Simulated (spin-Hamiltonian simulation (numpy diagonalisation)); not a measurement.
# Angular dependence of the EPR lines of Rh²⁺

Each point is a computed resonance of Rh²⁺ at 94 GHz for one direction of the field in the zy plane; larger points absorb more strongly. Spin S = 1/2; g = 2.3200, 2.3693 and 1.9954 along x, y and z; A⊥(¹⁰³Rh) = −31.6 MHz and A∥(¹⁰³Rh) = −37.7 MHz.

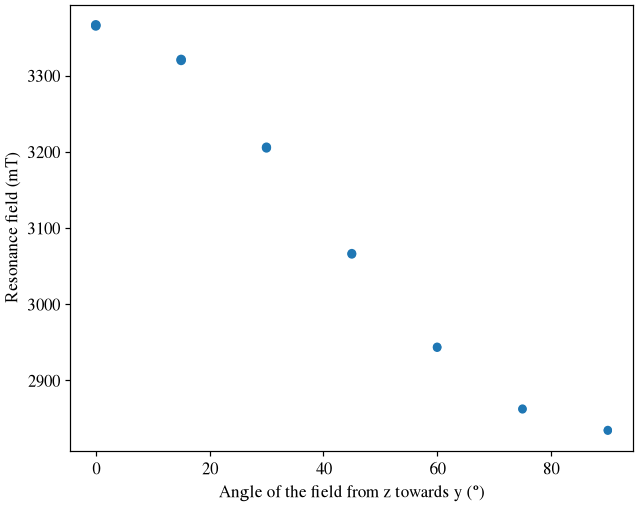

The ¹⁰³Rh nucleus, with spin 1/2, splits the resonance into two. With the field along z the lines run from 3365.1 to 3366.4 mT, so |A| = g μ_B ΔB/h = 37.7 MHz for a mean step of 1.35 mT. With the field along y the lines run from 2834.1 to 2835.1 mT, so |A| = g μ_B ΔB/h = 31.8 MHz for a mean step of 0.96 mT.
